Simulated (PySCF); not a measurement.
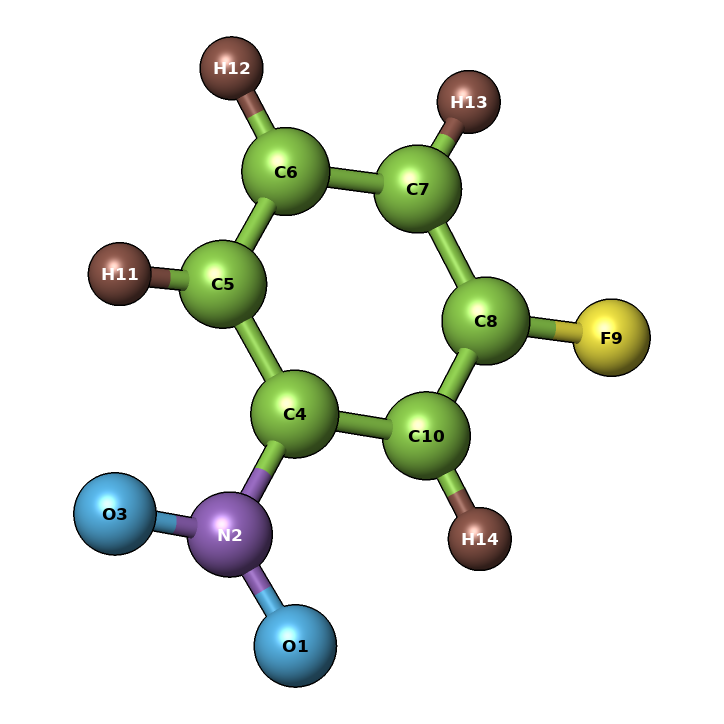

The computed structure is the end point of a PBE0-D3(BJ)/def2-SVP optimisation. No frequency run is at hand to confirm it as a minimum. Method: B3LYP/pcJ-1 indirect spin-spin coupling, non-relativistic, gas phase (PySCF 2.14.0). Isotopes: 13C, 19F, 1H, 15N, 17O.

Give the spin–spin coupling constants of these pairs, with the number of bonds between them: C8/F9, C7/F9, F9/C10, C4/F9, C6/F9, F9/H14, F9/H13.

| pair | bonds apart | J (Hz) |
| --- | --- | --- |
| C8, F9 | 1 | −320.9 |
| C7, F9 | 2 | 19.2 |
| F9, C10 | 2 | 23.2 |
| C4, F9 | 3 | 4.3 |
| C6, F9 | 3 | 4.9 |
| F9, H14 | 3 | 8.9 |
| F9, H13 | 3 | 7.9 |

Density functionals are unreliable for couplings to fluorine, so those rows may be far off.

Time and hardware: the B3LYP/pcJ-1 indirect spin-spin coupling run behind this (14 atoms in its input) took 53 s of wall time on one thread of Intel Xeon 6975P-C, with a peak memory of 1.4 GiB. The host was shared with other jobs, which can slow a run.
